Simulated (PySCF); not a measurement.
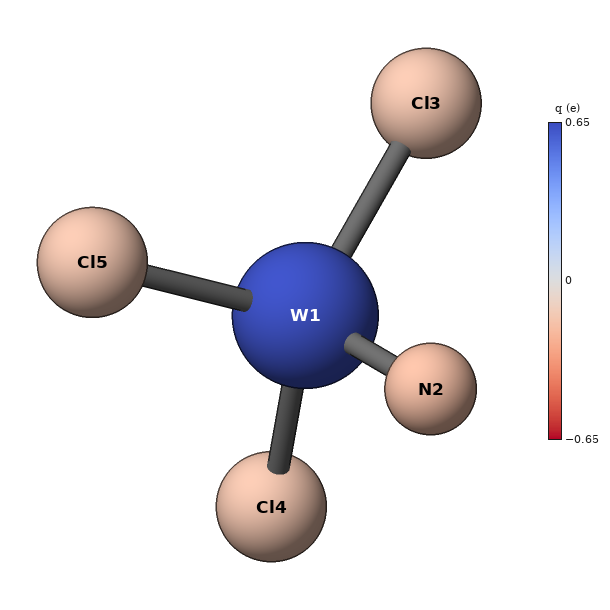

Atoms are coloured by their Mulliken charges. The species is neutral and a spin singlet. The computed structure is the end point of a PBE/def2-SVP with core potentials optimisation. Properties computed with RKS-based PBE, W def2-SVP with ECP60, N def2-SVP, Cl def2-SVP; scalar-relativistic core potentials; density fitting (PySCF 2.14.0).

List the Mulliken charges.

```
atom  value (e)
  W1       0.63
  N2      −0.18
 Cl3      −0.15
 Cl4      −0.15
 Cl5      −0.15
```

Mulliken values depend strongly on the basis set and can even reverse the polarity of a bond. The search tried a few shapes and spins; others may lie lower.

The PySCF run behind this (5 atoms in its input) took 25 s (wall time) on 4 threads (processor not recorded).
